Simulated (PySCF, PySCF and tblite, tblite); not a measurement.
**C7H10NS−: a path driven as rotation about a bond, and NMR exchange**

Aim: the barrier and rate of rotation about a bond in C7H10NS− (`CS[C@H](C)c1ccn[cH-]1`), and what it does to NMR lines.

Computed with tblite 0.8.0 (tight binding) and PySCF 2.14.0 (DFT, with response routines of our own); each step states its level. Atoms count from 0 throughout.

### Step 1. The starting structure

19 atoms, charge -1, multiplicity 1; geometry from: force field or distance geometry start.

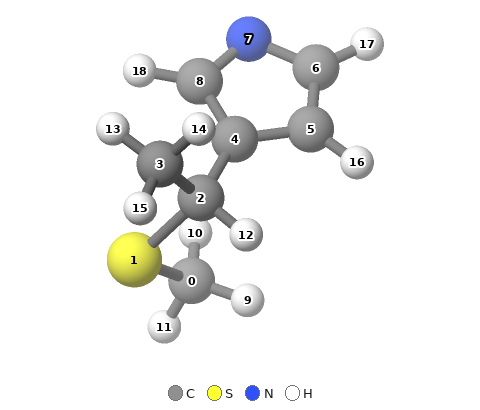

The starting geometry (carbon grey, sulfur yellow, nitrogen blue, hydrogen white), atoms numbered.

### Step 2. GFN2-xTB relaxation, start minimum

Job settings and geometry (Å):

```
{"job": {"xc": "GFN2-xTB", "basis": "xTB", "kind": "relax"}, "charge": -1, "multiplicity": 1}
C     -2.061700    -1.432600    -0.143300
S     -2.122100     0.336100    -0.576900
C     -0.589800     0.894400     0.300500
C     -0.325800     2.361200    -0.083300
C      0.588100     0.031900     0.042000
C      1.323600    -0.684300     0.978900
C      2.327400    -1.325200     0.293300
N      2.264000    -1.052000    -0.999300
C      1.226100    -0.237600    -1.167800
H     -1.939900    -1.566300     0.938400
H     -1.282700    -1.949800    -0.691700
H     -3.028400    -1.885800    -0.423900
H     -0.824200     0.860400     1.380900
H     -0.128700     2.477000    -1.149800
H      0.554100     2.737300     0.459400
H     -1.170200     3.000600     0.210100
H      1.154600    -0.723900     2.049500
H      3.086800    -1.982000     0.714100
H      0.939100     0.149900    -2.138600
```

Command:

```bash
$ OMP_NUM_THREADS=1 python ens_run.py task.json out
```

This one command runs the whole study; its stages follow in the order run.

Output:

```text
step      E/eV     max force
  0    -719.38522    1.858
  1    -719.45183    0.635
  2    -719.47045    0.316
  3    -719.48271    0.186
  4    -719.48603    0.147
  5    -719.48946    0.131
  6    -719.49152    0.102
  7    -719.49370    0.131
  8    -719.49637    0.137
  9    -719.49942    0.150
 10    -719.50232    0.128
 11    -719.50480    0.135
 12    -719.50696    0.120
 13    -719.50889    0.091
 14    -719.51054    0.090
 15    -719.51202    0.086
 16    -719.51339    0.087
 17    -719.51456    0.079
 18    -719.51551    0.073
 19    -719.51640    0.068
 20    -719.51743    0.076
 21    -719.51868    0.080
 22    -719.52007    0.080
 23    -719.52160    0.112
 24    -719.52355    0.148
 25    -719.52617    0.173
 26    -719.52936    0.168
 27    -719.53277    0.130
 28    -719.53597    0.120
 29    -719.53864    0.127
 30    -719.54071    0.107
 31    -719.54240    0.086
 32    -719.54402    0.099
 33    -719.54570    0.092
 34    -719.54715    0.105
 35    -719.54846    0.113
 36    -719.54984    0.092
 37    -719.55185    0.070
 38    -719.55289    0.071
 39    -719.55412    0.059
 40    -719.55471    0.059
 41    -719.55524    0.064
 42    -719.55576    0.062
 43    -719.55644    0.067
 44    -719.55736    0.087
 45    -719.55850    0.081
 46    -719.55959    0.090
 47    -719.56029    0.075
 48    -719.56072    0.047
 49    -719.56105    0.041
 50    -719.56145    0.049
 51    -719.56176    0.064
 52    -719.56208    0.061
 53    -719.56236    0.041
 54    -719.56265    0.040
 55    -719.56290    0.038
 56    -719.56310    0.034
 57    -719.56329    0.031
 58    -719.56351    0.035
 59    -719.56378    0.042
 60    -719.56406    0.044
 61    -719.56433    0.037
 62    -719.56462    0.040
 63    -719.56494    0.044
 64    -719.56526    0.036
 65    -719.56553    0.036
 66    -719.56573    0.040
 67    -719.56592    0.039
 68    -719.56613    0.034
 69    -719.56645    0.033
 70    -719.56662    0.036
 71    -719.56691    0.031
 72    -719.56712    0.032
 73    -719.56732    0.031
 74    -719.56747    0.028
 75    -719.56763    0.027
 76    -719.56776    0.023
 77    -719.56787    0.026
 78    -719.56797    0.026
 79    -719.56807    0.024
 80    -719.56819    0.026
 81    -719.56837    0.033
 82    -719.56860    0.033
 83    -719.56889    0.039
 84    -719.56918    0.033
 85    -719.56943    0.030
 86    -719.56959    0.027
 87    -719.56973    0.025
 88    -719.56984    0.024
 89    -719.56993    0.019
 90    -719.56999    0.015
 91    -719.57003    0.012
 92    -719.57006    0.015
 93    -719.57009    0.016
 94    -719.57011    0.011
 95    -719.57013    0.009
 96    -719.57015    0.014
 97    -719.57017    0.020
 98    -719.57020    0.019
 99    -719.57024    0.015
100    -719.57028    0.015
101    -719.57034    0.019
102    -719.57042    0.032
103    -719.57054    0.035
104    -719.57067    0.024
105    -719.57077    0.037
106    -719.57080    0.056
107    -719.57097    0.026
108    -719.57107    0.022
109    -719.57129    0.021
110    -719.57138    0.036
111    -719.57147    0.035
112    -719.57155    0.017
113    -719.57158    0.015
114    -719.57161    0.014
115    -719.57163    0.013
116    -719.57167    0.013
117    -719.57169    0.014
118    -719.57174    0.018
119    -719.57181    0.021
120    -719.57192    0.025
121    -719.57209    0.031
122    -719.57236    0.043
123    -719.57273    0.062
124    -719.57066    0.255
125    -719.57339    0.069
126    -719.57379    0.069
127    -719.56972    0.260
128    -719.57520    0.034
129    -719.57568    0.036
130    -719.57596    0.119
131    -719.57657    0.050
132    -719.57685    0.046
133    -719.57787    0.075
134    -719.57826    0.047
135    -719.57855    0.042
136    -719.57912    0.039
137    -719.57951    0.049
138    -719.57993    0.063
139    -719.58040    0.078
140    -719.58092    0.078
141    -719.58148    0.073
142    -719.58221    0.053
143    -719.58285    0.059
144    -719.58364    0.078
145    -719.58437    0.107
146    -719.58499    0.138
147    -719.58618    0.079
148    -719.58696    0.062
149    -719.58826    0.062
150    -719.59015    0.097
151    -719.59113    0.117
152    -719.58950    0.252
153    -719.59299    0.061
154    -719.59369    0.062
155    -719.59497    0.178
156    -719.59660    0.072
157    -719.59766    0.071
158    -719.60150    0.096
159    -719.60360    0.109
160    -719.60725    0.121
161    -719.61036    0.126
162    -719.61254    0.112
163    -719.61224    0.211
164    -719.61449    0.082
165    -719.61517    0.058
166    -719.61577    0.043
167    -719.61618    0.037
168    -719.61631    0.037
169    -719.61656    0.031
170    -719.61670    0.030
171    -719.61682    0.033
172    -719.61690    0.032
173    -719.61698    0.028
174    -719.61706    0.031
175    -719.61715    0.029
176    -719.61725    0.027
177    -719.61737    0.024
178    -719.61750    0.022
179    -719.61761    0.023
180    -719.61769    0.019
181    -719.61776    0.023
182    -719.61783    0.019
183    -719.61790    0.019
184    -719.61795    0.016
185    -719.61801    0.019
186    -719.61809    0.020
187    -719.61817    0.018
188    -719.61825    0.014
189    -719.61831    0.017
190    -719.61835    0.018
191    -719.61840    0.017
192    -719.61844    0.017
193    -719.61849    0.015
194    -719.61853    0.014
195    -719.61857    0.013
196    -719.61860    0.012
197    -719.61863    0.012
198    -719.61866    0.011
199    -719.61870    0.011
200    -719.61873    0.013
201    -719.61875    0.010
202    -719.61876    0.010
203    -719.61877    0.009
204    -719.61878    0.008
205    -719.61879    0.006
206    -719.61879    0.004
207    -719.61880    0.004
208    -719.61880    0.004
209    -719.61880    0.004
210    -719.61880    0.005
211    -719.61881    0.004
212    -719.61881    0.002
```

Hardware: 1 thread of Arm Neoverse V2, shared host.

Gain 0.234 eV; displacement 0.76 Å root mean square.

### Step 3. Relaxed scan, rotation

Job settings and geometry (Å):

```
{"job": {"xc": "GFN2-xTB", "basis": "xTB", "coordinate": [["t", [5, 4, 2, 1], 0.16666666666666666], ["t", [5, 4, 2, 3], 0.16666666666666666], ["t", [5, 4, 2, 12], 0.16666666666666666], ["t", [8, 4, 2, 1], 0.16666666666666666], ["t", [8, 4, 2, 3], 0.16666666666666666], ["t", [8, 4, 2, 12], 0.16666666666666666]], "kind": "drive"}, "charge": -1, "multiplicity": 1}
C     -2.008720    -1.092017    -0.386099
S     -2.048538     0.107434     0.961528
C     -0.349919     0.980192     0.678040
C     -0.605735     2.085702    -0.331540
C      0.702029     0.037474     0.311926
C      1.504936    -0.721387     1.195380
C      2.344035    -1.462266     0.395311
N      2.125694    -1.236889    -0.922453
C      1.128888    -0.346064    -0.967974
H     -2.464088    -2.014669    -0.037537
H     -0.954859    -1.253945    -0.633838
H     -2.553769    -0.707864    -1.247128
H     -0.189143     1.398530     1.676172
H     -0.884260     1.660502    -1.293494
H      0.300437     2.676811    -0.467538
H     -1.410327     2.739399     0.006712
H      1.464141    -0.703770     2.274484
H      3.112997    -2.158798     0.704202
H      0.776397     0.020875    -1.923614
```

Output:

```text
point  coordinate     E/eV
  0     15.100     -719.59552
  1     30.000     -719.54726
  2     45.000     -719.49049
  3     60.000     -719.43205
  4     75.000     -719.37667
  5     90.200     -719.33203
  6    105.400     -719.30773
  7    120.700     -719.31386
  8    136.000     -719.35666
  9    151.300     -719.48296
 10    165.900     -719.56965
 11    180.400     -719.58856
```

Hardware: 1 thread of Arm Neoverse V2, shared host.

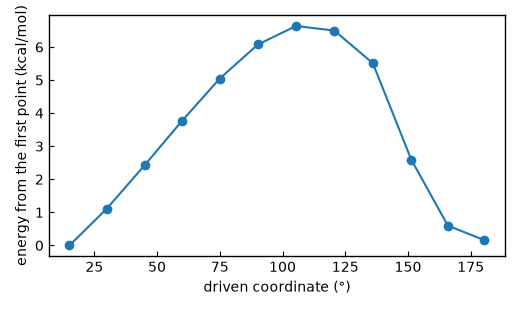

Energy along the scan.

### Step 4. Nudged elastic band, leg 1

The job, as its differences from that of step 3:

```diff
@@ -1,2 +1,2 @@
-{"job": {"xc": "GFN2-xTB", "basis": "xTB", "coordinate": [["t", [5, 4, 2, 1], 0.16666666666666666], ["t", [5, 4, 2, 3], 0.16666666666666666], ["t", [5, 4, 2, 12], 0.16666666666666666], ["t", [8, 4, 2, 1], 0.16666666666666666], ["t", [8, 4, 2, 3], 0.16666666666666666], ["t", [8, 4, 2, 12], 0.16666666666666666]], "kind": "drive"}, "charge": -1, "multiplicity": 1}
+{"job": {"xc": "GFN2-xTB", "basis": "xTB", "kind": "neb"}, "charge": -1, "multiplicity": 1}
 C     -2.008720    -1.092017    -0.386099
```

Output:

```text
image   E - E0 / eV
  0       0.0000
  1       0.1031
  2       0.2417
  3       0.3126
  4       0.2156
  5       0.0944
  6       0.0240
```

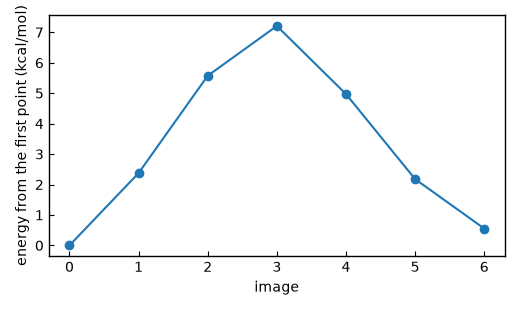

Energy along the band.

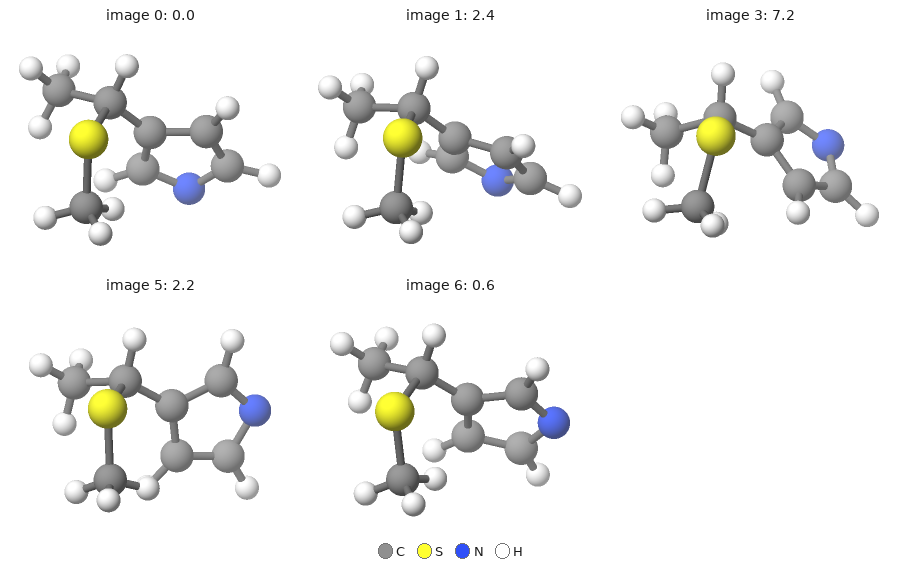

Images along the band, with energies in kcal/mol.

### Step 5. Saddle search, leg 1

Job settings and geometry (Å):

```
{"job": {"xc": "GFN2-xTB", "basis": "xTB", "kind": "saddle"}, "charge": -1, "multiplicity": 1}
C     -2.334277    -0.906123     0.382597
S     -1.621623     0.352998     1.485482
C     -0.249248     1.030676     0.439526
C     -0.835477     1.508909    -0.888923
C      0.927530     0.134918     0.269615
C      1.057781    -1.265972     0.324190
C      2.380479    -1.527752     0.021996
N      3.077920    -0.401695    -0.227935
C      2.197220     0.598235    -0.068173
H     -2.786883    -1.668975     1.009740
H     -1.533516    -1.334449    -0.209340
H     -3.090100    -0.455122    -0.257640
H      0.041277     1.913452     1.026544
H     -1.099471     0.661810    -1.520072
H     -0.083355     2.095322    -1.414807
H     -1.721715     2.127445    -0.732066
H      0.311393    -1.997373     0.600837
H      2.865586    -2.495497    -0.025038
H      2.496479     1.629192    -0.216534
```

Output:

```text
step      E/eV     max force
  0    -719.30623   0.0161
  1    -719.30733   0.1034
  2    -719.30717   0.0306
  3    -719.30763   0.0250
  4    -719.30775   0.0303
  5    -719.30779   0.0022
lowest wavenumbers (cm-1): -56.2 107.0 119.8 163.3 184.0 212.3
```

Point group C1; 1 imaginary mode, 56i cm⁻¹, carried by C5, C8, N7, C3. Steps downhill from it reached both ends.

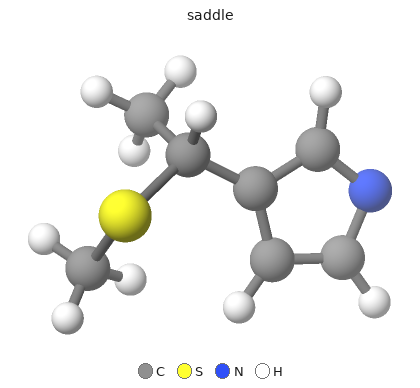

The saddle point.

### Step 6. Shieldings, start: BP86/pcSseg-1 in chloroform

Job settings and geometry (Å):

```
{"job": {"kind": "nmr", "xc": "BP86", "basis": "pcSseg-1", "solvent": "chloroform", "pop": false}, "charge": -1, "multiplicity": 1}
C     -2.008720    -1.092017    -0.386099
S     -2.048538     0.107434     0.961528
C     -0.349919     0.980192     0.678040
C     -0.605735     2.085702    -0.331540
C      0.702029     0.037474     0.311926
C      1.504936    -0.721387     1.195380
C      2.344035    -1.462266     0.395311
N      2.125694    -1.236889    -0.922453
C      1.128888    -0.346064    -0.967974
H     -2.464088    -2.014669    -0.037537
H     -0.954859    -1.253945    -0.633838
H     -2.553769    -0.707864    -1.247128
H     -0.189143     1.398530     1.676172
H     -0.884260     1.660502    -1.293494
H      0.300437     2.676811    -0.467538
H     -1.410327     2.739399     0.006712
H      1.464141    -0.703770     2.274484
H      3.112997    -2.158798     0.704202
H      0.776397     0.020875    -1.923614
```

Output:

```text
coarse grid: 16488 points
cycle   1  E = -725.5445984942  dE =  9.538e-01  |g| = 7.422e-01  |ddm| = 4.200e+00
cycle   2  E = -725.3364686672  dE =  2.081e-01  |g| = 1.177e+00  |ddm| = 2.765e+00
cycle   3  E = -725.7016070582  dE = -3.651e-01  |g| = 1.545e-01  |ddm| = 1.880e+00
cycle   4  E = -725.7067611300  dE = -5.154e-03  |g| = 6.636e-02  |ddm| = 2.614e-01
cycle   5  E = -725.7075190363  dE = -7.579e-04  |g| = 3.188e-02  |ddm| = 1.140e-01
cycle   6  E = -725.7077466155  dE = -2.276e-04  |g| = 9.084e-03  |ddm| = 4.424e-02
cycle   7  E = -725.7077647070  dE = -1.809e-05  |g| = 3.037e-03  |ddm| = 1.159e-02
cycle   8  E = -725.7077669366  dE = -2.230e-06  |g| = 8.451e-04  |ddm| = 4.155e-03
final grid: 154920 points
cycle   9  E = -725.7817185393  dE = -7.009e-05  |g| = 6.744e-03  |ddm| = 5.637e-02
cycle  10  E = -725.7816956924  dE =  2.285e-05  |g| = 1.142e-02  |ddm| = 1.925e-02
cycle  11  E = -725.7817294638  dE = -3.377e-05  |g| = 1.570e-03  |ddm| = 1.336e-02
cycle  12  E = -725.7817300665  dE = -6.028e-07  |g| = 3.774e-04  |ddm| = 1.944e-03
cycle  13  E = -725.7817300938  dE = -2.727e-08  |g| = 2.014e-04  |ddm| = 5.740e-04
cycle  14  E = -725.7817301033  dE = -9.510e-09  |g| = 5.189e-05  |ddm| = 2.667e-04
cycle  15  E = -725.7817301039  dE = -5.734e-10  |g| = 1.926e-05  |ddm| = 8.364e-05
converged SCF energy = -725.7817301039

GIAO shielding tensors (ppm)
atom      isotropic    diamagn.    paramagn.     s11        s22        s33       span
  0 C      169.067     251.244     -82.177    156.215    165.011    185.974     29.759
  1 S      451.859    1057.716    -605.857    235.208    423.804    696.564    461.356
  2 C      126.829     244.843    -118.014     94.681    133.817    151.988     57.307
  3 C      154.810     247.492     -92.681    124.208    160.093    180.130     55.922
  4 C       65.862     254.629    -188.768     -0.312     53.845    144.052    144.363
  5 C       76.664     249.400    -172.736     -0.554     86.138    144.409    144.963
  6 C       53.125     254.774    -201.649    -23.603     64.706    118.272    141.875
  7 N      -19.505     339.731    -359.236   -215.911    -83.754    241.151    457.062
  8 C       49.578     251.935    -202.357    -38.742     63.641    123.836    162.578
  9 H       30.252      29.870       0.383     24.958     27.079     38.719     13.761
 10 H       28.870      30.161      -1.291     22.843     26.408     37.360     14.517
 11 H       29.748      30.505      -0.757     24.340     26.819     38.085     13.746
 12 H       26.851      31.848      -4.997     23.517     25.207     31.829      8.312
 13 H       29.939      31.467      -1.528     26.430     29.201     34.184      7.754
 14 H       30.181      29.954       0.227     25.436     27.807     37.299     11.863
 15 H       30.209      30.122       0.086     25.859     28.590     36.177     10.318
 16 H       25.773      33.699      -7.927     23.864     24.980     28.474      4.610
 17 H       24.925      31.484      -6.559     22.356     25.111     27.309      4.953
 18 H       24.720      34.130      -9.411     21.748     23.510     28.901      7.153
```

Run time: 24 s. Hardware: 1 thread of Arm Neoverse V2, shared host; peak memory 0.86 GiB.

Key values: HOMO -3.29 eV, LUMO 0.80 eV.

(Part 1 of 3 ends here.)
